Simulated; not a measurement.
# 1T-SnO2 bilayer, AA: dipole of the cell against applied field, fitted and tested on a withheld row

System: 1T-SnO2 bilayer, AA, 4 O and 2 Sn in the cell. Cell as run: a = 3.216, b = 3.216, c = 24.652 Å, angles 90.0, 90.0, 120.0°, 6 atoms. From the study “1T-SnO2 bilayer (AA) in a perpendicular field”.

Method: plane-wave DFT, PBE-D3(BJ), built-in PAW; response to a field along the normal, atoms held. The program's warnings: xc potential rough in thin density. Semilocal functionals give gaps that are too small, and excitons are not included. The field series itself is without spin-orbit coupling.

The table, with one value held back:

```tsv
applied field (V/Å)	dipole of the cell (e·Å)
-0.25	-0.0746
-0.03	-0.0090
0	0.0000
0.03	0.0090
0.15	?
0.25	0.0746
```

Q: Fit the rows given and predict the dipole of the cell at applied field = 0.15 V/Å.

**Law.** In a weak field the induced dipole is proportional to the field, so the points should lie on a straight line whose intercept is the permanent dipole. In symbols, p = c0 + c1 F, with dipole of the cell in e·Å.

**Fit.** Least squares on 5 rows: the means are 0 for F and 0 for the value; the sums about the means are Sxx = 0.1268 and Sxy = 0.03784. So c1 = Sxy/Sxx = 0.298423 and c0 = 0 − c1 × 0 = 0.

```tsv
applied field (V/Å)	computed	fit	computed − fit
-0.25	-0.0746	-0.07461	0.00001
-0.03	-0.0090	-0.00895	-0.00005
0	0.0000	0.00000	0.00000
0.03	0.0090	0.00895	0.00005
0.25	0.0746	0.07461	-0.00001
```

The slope, 0.298 e Å²/V, is the response of the cell; times 14.40 eV Å it is a polarisability volume α of 4.3 Å³. Over the cell's area of 8.958 Å², 4πα/A = 6.03 Å, which in a slab model is d (1 − 1/ε).

**Prediction.** At applied field = 0.15 V/Å the law predicts 0.04476 e·Å. The computed value is 0.0448 e·Å, within one unit of its last digit of the prediction. The row lies between fitted rows, so this is an interpolation. The miss is of the size of the rounding of the printed values.

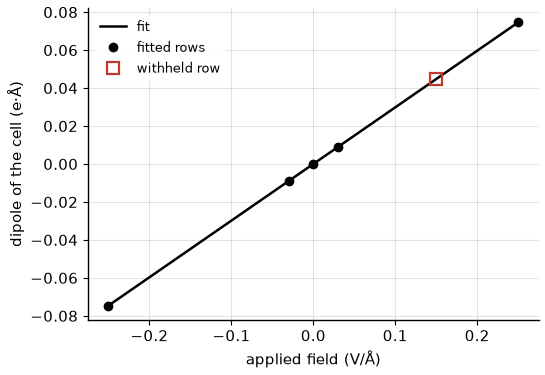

The rows, the fitted law and the withheld row.

Measured cost of this study's runs, whether or not they are used above (PBE-D3(BJ), SnO2, 6 atoms, k-mesh 18×18×1, cutoff 420 eV), all on 4 threads of Intel Xeon Platinum 8559C (Emerald Rapids), shared host:

| run | runs | wall time |
| --- | --- | --- |
| SCF, bands and DOS | 2 | 24 to 26 s each |
| SCF and bands | 4 | 10 to 12 s each |

[Logs are printed without paths, hosts, clocks, repeated set-up lines and the standing remarks that a program may print on its own settings, such as how far it seeks lower states.]

[Hosts, paths, dates, database ids (printed as entryN), source tags and the programs' standing remarks are cut or masked in the printed files.]

[Maps of the electrostatic potential energy from the program leave out the sawtooth potential of an applied field or a dipole correction, so their vacuum need not be flat; planar profiles and work functions include it.]
